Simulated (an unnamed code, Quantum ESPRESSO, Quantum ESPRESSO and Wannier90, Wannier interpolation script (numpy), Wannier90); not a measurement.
## free-standing square W monolayer, spacing 2.603 A: intrinsic spin Hall effect

Wanted: a Wannier model of free-standing square W monolayer, spacing 2.603 A with spin–orbit coupling and its spin Hall conductivity.

Method: PBE, plane waves, spinors with spin–orbit coupling; Wannier interpolation, in Quantum ESPRESSO and Wannier90.

### 1. Starting point

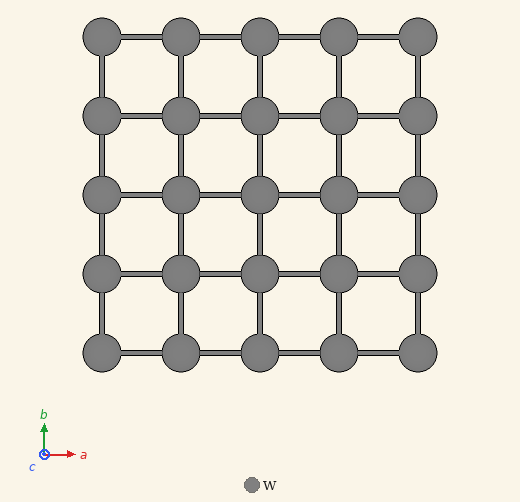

The cell as given, from above (tungsten grey). 4×4×1 cells are drawn. Some periodic images of atoms are drawn too.

The cell holds 1 atom: 1 W. Cell: a = 2.603 Å, b = 2.603 Å, c = 14.000 Å, α = 90.0°, β = 90.0°, γ = 90.0°. model lattice. Vacuum lies along c.

 

### 2. The state with spin–orbit coupling

Without spin–orbit coupling the anomalous Hall conductivity of a collinear magnet vanishes, so the run uses two-component states. It also sets the energy scale for the windows of the Wannier step. With the coupling on, the direction of the moments lowers the symmetry and decides which components may be finite.

Starting order: parallel moments, majority spin along (0.00, 0.00, 1.00).

The input, scf.in:

```
&control
  calculation = 'scf', prefix = 'w', outdir = './tmp', pseudo_dir = './pseudo'
/
&system
  ibrav = 0, nat = 1, ntyp = 1
  ecutwfc = 63
  occupations = 'smearing', smearing = 'fd', degauss = 0.003675
  nbnd = 29
  noncolin = .true., lspinorb = .true.
  starting_magnetization(1) = 0.107, angle1(1) = 0.0000, angle2(1) = 0.0000
/
&electrons
  conv_thr = 1e-09, mixing_beta = 0.4, mixing_mode = 'plain', electron_maxstep = 100
/
CELL_PARAMETERS angstrom
 2.60300000 0.00000000 0.00000000
 0.00000000 2.60300000 0.00000000
 0.00000000 0.00000000 14.00000000
ATOMIC_SPECIES
 W 1.0 W.upf
ATOMIC_POSITIONS crystal
 W 0.00000000 0.00000000 0.50000000
K_POINTS automatic
 8 8 1 0 0 0
```

Launch:

```bash
$ OMP_NUM_THREADS=1 mpirun -n 2 pw.x -nk 2 -in scf.in > scf.out
```

Log:

```text
[excerpt: banner, timings and solver notes left out]
Program PWSCF v.7.5 starts
     bravais-lattice index     =            0
     lattice parameter (alat)  =       4.9190  a.u.
     unit-cell volume          =     640.1371 (a.u.)^3
     number of atoms/cell      =            1
     number of atomic types    =            1
     number of electrons       =        14.00
     number of Kohn-Sham states=           29
     kinetic-energy cutoff     =      63.0000  Ry
     charge density cutoff     =     252.0000  Ry
     scf convergence threshold =      1.0E-09
     mixing beta               =       0.4000
     number of iterations used =            8  plain     mixing
     Exchange-correlation= PBE
                           (   1   4   3   4   0   0   0)
     Noncollinear calculation with spin-orbit
     celldm(1)=   4.918957  celldm(2)=   0.000000  celldm(3)=   0.000000
     celldm(4)=   0.000000  celldm(5)=   0.000000  celldm(6)=   0.000000
     crystal axes: (cart. coord. in units of alat)
               a(1) = (   1.000000   0.000000   0.000000 )
               a(2) = (   0.000000   1.000000   0.000000 )
               a(3) = (   0.000000   0.000000   5.378410 )
     reciprocal axes: (cart. coord. in units 2 pi/alat)
               b(1) = (  1.000000  0.000000  0.000000 )
               b(2) = (  0.000000  1.000000  0.000000 )
               b(3) = (  0.000000  0.000000  0.185929 )
     PseudoPot. # 1 for W  read from file:
     ./pseudo/W.upf
     Pseudo is Norm-conserving + core correction, Zval = 14.0
     Generated using ONCVPSP code by D. R. Hamann
     atomic species   valence    mass     pseudopotential
     W                14.00     1.00000     W ( 1.00)
     16 Sym. Ops., with inversion, found
   Cartesian axes
     site n.     atom                  positions (alat units)
         1        W      tau(   1) = (   0.0000000   0.0000000   2.6892048  )
     number of k points=    15  Fermi-Dirac smearing, width (Ry)=  0.0037
                       cart. coord. in units 2pi/alat
        k(    1) = (   0.0000000   0.0000000   0.0000000), wk =   0.0156250
        k(    2) = (   0.0000000   0.1250000   0.0000000), wk =   0.0625000
        k(    3) = (   0.0000000   0.2500000   0.0000000), wk =   0.0625000
        k(    4) = (   0.0000000   0.3750000   0.0000000), wk =   0.0625000
        k(    5) = (   0.0000000  -0.5000000   0.0000000), wk =   0.0312500
        k(    6) = (   0.1250000   0.1250000   0.0000000), wk =   0.0625000
        k(    7) = (   0.1250000   0.2500000   0.0000000), wk =   0.1250000
        k(    8) = (   0.1250000   0.3750000   0.0000000), wk =   0.1250000
[... cut ...]
          k = 0.2500-0.5000 0.0000 (  5412 PWs)   bands (ev):
   -73.9894 -73.9894 -45.5986 -45.5986 -36.1962 -36.1961 -35.6439 -35.6438
    -3.1477  -3.1476  -2.3962  -2.3958  -0.1122  -0.1121   0.1814   0.1815
     0.8567   0.8571   5.1820   5.1826   8.2644   8.2650   9.2424   9.2426
     9.8154   9.8161  10.6902  10.6907  11.2542
          k = 0.3750 0.3750 0.0000 (  5433 PWs)   bands (ev):
   -73.9672 -73.9671 -45.6387 -45.6387 -36.1841 -36.1841 -35.8165 -35.8165
    -4.0924  -4.0923  -1.6772  -1.6768  -1.0455  -1.0452   1.0645   1.0649
     3.0105   3.0108   4.3171   4.3175   8.3992   8.3999  10.1003  10.1007
    10.7383  10.7388  11.4027  11.4034  11.6233
          k = 0.3750-0.5000 0.0000 (  5416 PWs)   bands (ev):
   -73.9512 -73.9511 -45.6714 -45.6714 -36.2844 -36.2843 -35.8169 -35.8169
    -4.5213  -4.5211  -1.8549  -1.8545  -1.0697  -1.0693   1.3685   1.3689
     3.6939   3.6942   6.6942   6.6948   9.1415   9.1419   9.9950   9.9961
    10.0931  10.0937  12.2403  12.2408  12.7818
          k =-0.5000-0.5000 0.0000 (  5440 PWs)   bands (ev):
   -73.9353 -73.9352 -45.7030 -45.7030 -36.3627 -36.3626 -35.8382 -35.8382
    -5.0053  -5.0051  -1.7074  -1.7070  -1.4054  -1.4050   1.6338   1.6341
     6.4416   6.4422   7.7469   7.7470   8.1341   8.1348   9.7304   9.7316
    11.4515  11.4521  13.1272  13.1282  13.5034
     the Fermi energy is    -0.5299 ev
!    total energy              =    -151.75292015 Ry
     estimated scf accuracy    <          6.9E-10 Ry
     smearing contrib. (-TS)   =      -0.00090773 Ry
     internal energy E=F+TS    =    -151.75201242 Ry
     The total energy is F=E-TS. E is the sum of the following terms:
     one-electron contribution =    -368.87073874 Ry
     hartree contribution      =     181.09647253 Ry
     xc contribution           =     -32.99044478 Ry
     ewald contribution        =      69.01269857 Ry
     total magnetization       =     0.00     0.00     0.00 Bohr mag/cell
     absolute magnetization    =     0.00 Bohr mag/cell
     convergence has been achieved in  14 iterations
     XML data file, charge density, pseudopotentials, collected wavefunctions
     Called by init_run:
     Called by electrons:
     Called by c_bands:
     Called by *egterg:
     Called by h_psi:
                                        0.00s GPU  (     561 calls)
     General routines
     Parallel routines
=------------------------------------------------------------------------------=
   JOB DONE.
=------------------------------------------------------------------------------=
=------------------------------------------------------------------------------=
   JOB DONE.
=------------------------------------------------------------------------------=
```

Run time: 48 s. Hardware: 2 MPI ranks of Arm Neoverse V2, shared host.

Numbers from this step:

```
Fermi energy           : -0.5299 eV
magnetization          : 0, 0, 0 μB
absolute magnetization : 0 μB
```

Spin moment in the sphere by atom:

```csv
atom,x (μB),y (μB),z (μB),size
W1,0.0000,0.0000,0.0001,0.0001
```

The moments are lost.

### 3. Reference path

A path that lies mostly off the mesh serves as the test of the interpolation.

The input, bands.in:

```
&control
  calculation = 'bands', prefix = 'w', outdir = './tmp', pseudo_dir = './pseudo', verbosity = 'low'
/
&system
  ibrav = 0, nat = 1, ntyp = 1
  ecutwfc = 63
  occupations = 'smearing', smearing = 'fd', degauss = 0.003675
  nbnd = 29
  noncolin = .true., lspinorb = .true.
  starting_magnetization(1) = 0.107, angle1(1) = 0.0000, angle2(1) = 0.0000
/
&electrons
  conv_thr = 1e-09, mixing_beta = 0.4, mixing_mode = 'plain', electron_maxstep = 100, diago_full_acc = .true.
/
CELL_PARAMETERS angstrom
 2.60300000 0.00000000 0.00000000
 0.00000000 2.60300000 0.00000000
 0.00000000 0.00000000 14.00000000
ATOMIC_SPECIES
 W 1.0 W.upf
ATOMIC_POSITIONS crystal
 W 0.00000000 0.00000000 0.50000000
K_POINTS crystal_b
4
 0.00000000 0.00000000 0.00000000 10
 0.00000000 0.50000000 0.00000000 10
 0.50000000 0.50000000 0.00000000 10
 0.00000000 0.00000000 0.00000000 10
```

Launch:

```bash
$ OMP_NUM_THREADS=1 mpirun -n 2 pw.x -nk 2 -in bands.in > bands.out
```

Log:

```text
[excerpt: banner, timings and solver notes left out]
[banner, memory and clock lines left out]
     bravais-lattice index     =            0
     lattice parameter (alat)  =       4.9190  a.u.
     unit-cell volume          =     640.1371 (a.u.)^3
     number of atoms/cell      =            1
     number of atomic types    =            1
     number of electrons       =        14.00
     number of Kohn-Sham states=           29
     kinetic-energy cutoff     =      63.0000  Ry
     charge density cutoff     =     252.0000  Ry
     Exchange-correlation= PBE
[...]
2.5468   2.5470   2.9580   2.9582   4.3311   4.3313   4.8410   4.8411
     5.2663   5.2665   6.0973   6.0975   8.6726
          k = 0.0000 0.0000 0.0000 (  5403 PWs)   bands (ev):
   -74.1537 -74.1537 -45.2537 -45.2536 -35.6100 -35.6100 -34.9505 -34.9505
    -6.7527  -6.7526  -4.1237  -4.1237  -1.9302  -1.9298   0.0780   0.0785
     2.6006   2.6007   2.9559   2.9561   4.2260   4.2262   5.0777   5.0780
     5.1118   5.1119   5.9965   5.9967   8.5018
     XML data file, pseudopotentials, collected wavefunctions
                                        0.00s GPU  (    1516 calls)
                                        0.00s GPU  (    1516 calls)
```

It took 66 s on 2 MPI ranks; 2.2 min of CPU time.

### 4. Non-self-consistent run

This interface needs every point of a uniform mesh, without symmetry, and many empty states for the outer window.

The input, nscf.in:

```
&control
  calculation = 'nscf', prefix = 'w', outdir = './tmp', pseudo_dir = './pseudo', verbosity = 'low'
/
&system
  ibrav = 0, nat = 1, ntyp = 1
  ecutwfc = 63
  occupations = 'smearing', smearing = 'fd', degauss = 0.003675
  nbnd = 89
  noncolin = .true., lspinorb = .true.
  starting_magnetization(1) = 0.107, angle1(1) = 0.0000, angle2(1) = 0.0000
  nosym = .true., noinv = .true.
/
&electrons
  conv_thr = 1e-09, mixing_beta = 0.4, mixing_mode = 'plain', electron_maxstep = 100, diago_full_acc = .true.
/
CELL_PARAMETERS angstrom
 2.60300000 0.00000000 0.00000000
 0.00000000 2.60300000 0.00000000
 0.00000000 0.00000000 14.00000000
ATOMIC_SPECIES
 W 1.0 W.upf
ATOMIC_POSITIONS crystal
 W 0.00000000 0.00000000 0.50000000
K_POINTS crystal
25
 0.0000000000 0.0000000000 0.0000000000 0.04000000
 0.0000000000 0.2000000000 0.0000000000 0.04000000
 0.0000000000 0.4000000000 0.0000000000 0.04000000
 ... (the rest of the uniform mesh)
```

Launch:

```bash
$ OMP_NUM_THREADS=1 mpirun -n 2 pw.x -nk 2 -in nscf.in > nscf.out
```

Log:

```text
[excerpt: banner, timings and solver notes left out]
[banner, memory and clock lines left out]
     bravais-lattice index     =            0
     lattice parameter (alat)  =       4.9190  a.u.
     unit-cell volume          =     640.1371 (a.u.)^3
     number of atoms/cell      =            1
     number of atomic types    =            1
     number of electrons       =        14.00
     number of Kohn-Sham states=           89
     kinetic-energy cutoff     =      63.0000  Ry
     charge density cutoff     =     252.0000  Ry
[...]
21.9258  21.9260  22.2074  22.2076  23.4388  23.4389  23.4809  23.4811
    23.5995  23.5996  24.7428  24.7431  25.9064  25.9067  26.7025  26.7028
    27.1310  27.1311  27.2268  27.2271  28.6135  28.6138  29.4204  29.4207
    30.6041  30.6041  30.9318  30.9319  31.6715  31.6719  31.9273  31.9274
    32.0246
     the Fermi energy is    -0.8615 ev
     (compare with:    -0.5299 eV, computed in scf)
     XML data file, pseudopotentials, collected wavefunctions
                                        0.00s GPU  (    1297 calls)
                                        0.00s GPU  (    1297 calls)
```

Elapsed: 3.9 min, on 2 MPI ranks.

### 5. Overlaps, projections and spin matrices

Overlaps between neighbouring points give spreads and the position operator; the spin matrices serve the spin current.

The input, pw2wan.in:

```
&inputpp
  outdir = './tmp', prefix = 'w', seedname = 'w'
  write_mmn = .true., write_amn = .true., write_spn = .true., spn_formatted = .true.
/
```

Launch:

```bash
$ OMP_NUM_THREADS=1 mpirun -n 2 pw2wannier90.x -in pw2wan.in > pw2wannier90.out
```

Log:

```text
[excerpt: banner, timings and solver notes left out]
[banner, memory and clock lines left out]
     Reading nscf_save data
     ./tmp/w.save/
     IMPORTANT: XC functional enforced from input :
     Exchange-correlation= PBE
                           (   1   4   3   4   0   0   0)
     Any further DFT definition will be discarded
     Please, verify this is what you really want
     Reading collected, re-writing distributed wavefunctions
      Spin CASE ( non-collinear )
  Wannier mode is: standalone
  -----------------
  *** Reading nnkp
  -----------------
[...]
0.000000    0.000000    2.689205  1  1  1    1.000000
[... cut ...]
  *** Compute  A projections
  Number of local k points =       25
  AMN calculated
  ---------------
  *** Compute  M
  ---------------
  Number of local k points =       25
  MMN calculated
  ------------------
  *** Compute  Spin
  ------------------
  Number of local k points =       25
  SPIN calculated
  *** Orbital terms are not computed
  *** SHC terms are not computed
  ----------------
  *** Write bands
  ----------------
  *** Plot info is not printed
  *** Parity info is not printed
  ------------
  *** Stop pp
  ------------
     Internal routines:
     Internal routines:
```

Run time: 22 s. Hardware: 2 MPI ranks.

### 6. Wannier90

The subspace is chosen for smoothness across the zone with the frozen states kept; with no localisation steps the functions are the projections of the trial orbitals on that subspace.

The input, w.win:

```
num_wann = 18
num_bands = 81
exclude_bands = 1-8
dis_win_max = 28.33
dis_froz_max = 2.47
dis_num_iter = 100
dis_conv_tol = 1e-7
dis_mix_ratio = 0.8
num_iter = 0
conv_tol = 1e-6
conv_window = 4
num_print_cycles = 50
guiding_centres = true
spinors = true
spn_formatted = true
write_u_matrices = true
begin projections
f=0.000000,0.000000,0.500000:s;p;d
end projections
begin unit_cell_cart
ang
 2.60300000 0.00000000 0.00000000
 0.00000000 2.60300000 0.00000000
 0.00000000 0.00000000 14.00000000
end unit_cell_cart
begin atoms_frac
W 0.00000000 0.00000000 0.50000000
end atoms_frac
mp_grid = 5 5 1
begin kpoints
 0.0000000000 0.0000000000 0.0000000000
 0.0000000000 0.2000000000 0.0000000000
 0.0000000000 0.4000000000 0.0000000000
 ... (the rest of the uniform mesh)
end kpoints
```

Launch:

```bash
$ OMP_NUM_THREADS=1 mpirun -n 2 wannier90.x w > wannier90.out
```

Log:

```text
[excerpt: banners, tables of k-points and intermediate centres left out]
                                    SYSTEM
                                    ------
                              Lattice Vectors (Ang)
                    a_1     2.603000   0.000000   0.000000
                    a_2     0.000000   2.603000   0.000000
                    a_3     0.000000   0.000000  14.000000
                   Unit Cell Volume:      94.85853  (Ang^3)
                        Reciprocal-Space Vectors (Ang^-1)
                    b_1     2.413825   0.000000   0.000000
                    b_2     0.000000   2.413825   0.000000
                    b_3     0.000000   0.000000   0.448799
 *----------------------------------------------------------------------------*
 |   Site       Fractional Coordinate          Cartesian Coordinate (Ang)     |
 +----------------------------------------------------------------------------+
 | w    1   0.00000   0.00000   0.50000   |    0.00000   0.00000   7.00000    |
 *----------------------------------------------------------------------------*
                                ------------
                                K-POINT GRID
                                ------------
[... cut ...]
 Final State
  WF centre and spread    1  (  0.000000, -0.000000,  7.000000 )     2.26407072
  WF centre and spread    2  ( -0.000000,  0.000000,  7.000000 )     2.26405892
  WF centre and spread    3  ( -0.000000, -0.000000,  7.000000 )     2.64963218
  WF centre and spread    4  (  0.000000, -0.000000,  7.000000 )     2.64962794
  WF centre and spread    5  (  0.000000, -0.000000,  7.000000 )     2.82330118
  WF centre and spread    6  (  0.000000, -0.000000,  7.000000 )     2.82329496
  WF centre and spread    7  ( -0.000000,  0.000000,  7.000000 )     2.82330118
  WF centre and spread    8  (  0.000000,  0.000000,  7.000000 )     2.82329496
  WF centre and spread    9  (  0.000000,  0.000000,  7.000000 )     1.28159735
  WF centre and spread   10  ( -0.000000,  0.000000,  7.000000 )     1.28158984
  WF centre and spread   11  ( -0.000000,  0.000000,  7.000000 )     1.30373943
  WF centre and spread   12  ( -0.000000,  0.000000,  7.000000 )     1.30371405
  WF centre and spread   13  (  0.000000, -0.000000,  7.000000 )     1.30373943
  WF centre and spread   14  ( -0.000000, -0.000000,  7.000000 )     1.30371405
  WF centre and spread   15  (  0.000000, -0.000000,  7.000000 )     0.96712829
  WF centre and spread   16  ( -0.000000,  0.000000,  7.000000 )     0.96712659
  WF centre and spread   17  ( -0.000000, -0.000000,  7.000000 )     1.14633557
  WF centre and spread   18  ( -0.000000,  0.000000,  7.000000 )     1.14632848
  Sum of centres and spreads ( -0.000000, -0.000000,126.000000 )    33.12559511
         Spreads (Ang^2)       Omega I      =    20.551183588
        ================       Omega D      =     0.004340394
                               Omega OD     =    12.570071130
    Final Spread (Ang^2)       Omega Total  =    33.125595112
 Writing checkpoint file w.chk... done
 *---------------------------------------------------------------------------*
 |                               PLOTTING                                    |
 *---------------------------------------------------------------------------*
 *===========================================================================*
 *===========================================================================*
 All done: wannier90 exiting
```

Wannier90's subspace iteration was stopped at its cap, which is common practice; the check of the interpolation is the first test of the model.

This step gave:

| Property | Result |
| --- | --- |
| gauge-invariant spread | 20.55 Å² |
| diagonal spread | 0.004340 Å² |
| off-diagonal spread | 12.57 Å² |
| total spread | 33.13 Å² |

(Part 1 of 2 ends here.)

[Logs and program files are shortened in this print: banners, set-up blocks, solver, clock and traceback lines can be left out without a mark of their own.]

[Logs are printed without paths, hosts, clocks, repeated set-up lines and the standing remarks that a program may print on its own settings, such as how far it seeks lower states.]

[Hosts, paths, dates, database ids (printed as entryN), source tags and the programs' standing remarks are cut or masked in the printed files.]

[Where a cell is said to come from a database of computed structures, the database is the Materials Project.]

[Lattice constants of own cells that a recipe calls measured were typed without a cited source.]
